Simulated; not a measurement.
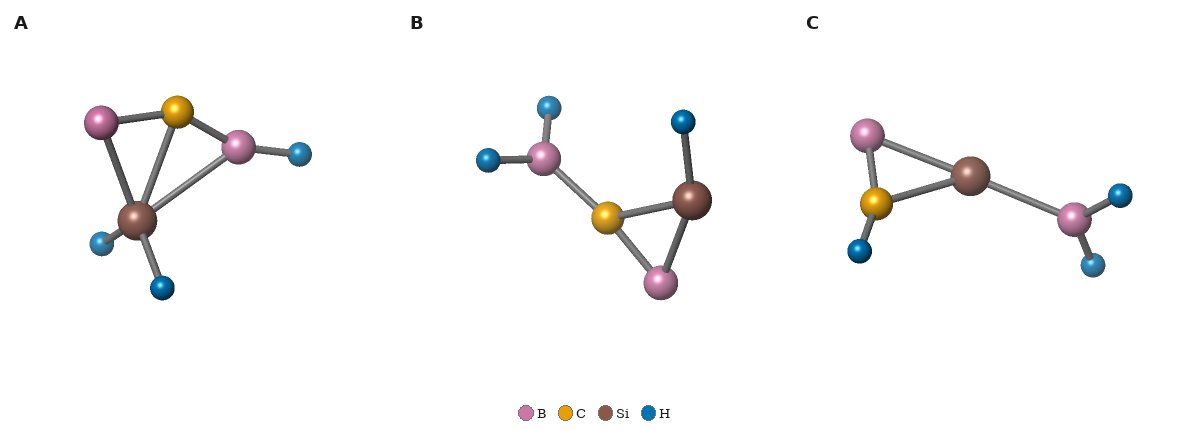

3 stationary structures of one formula. State: neutral, doublet. Geometries: PBE0-D4/def2-TZVP. Electronic energies: r2SCAN-D4/def2-TZVPP, without zero-point energy. No frequency run is at hand to confirm each as a minimum. Each is one conformer, not always the lowest.

Rank them by energy, lowest first.

A is lowest (Cs); B lies 12.0 kcal/mol above it (Cs), C lies 15.9 kcal/mol above it (Cs).

Run times: 3 timed runs behind this (r2SCAN-D4/def2-TZVPP; inputs of 7 atoms) took 7.5 to 9 s of wall time each, on 2 threads of Arm Neoverse V2. The hosts were shared, and the program was a development build.
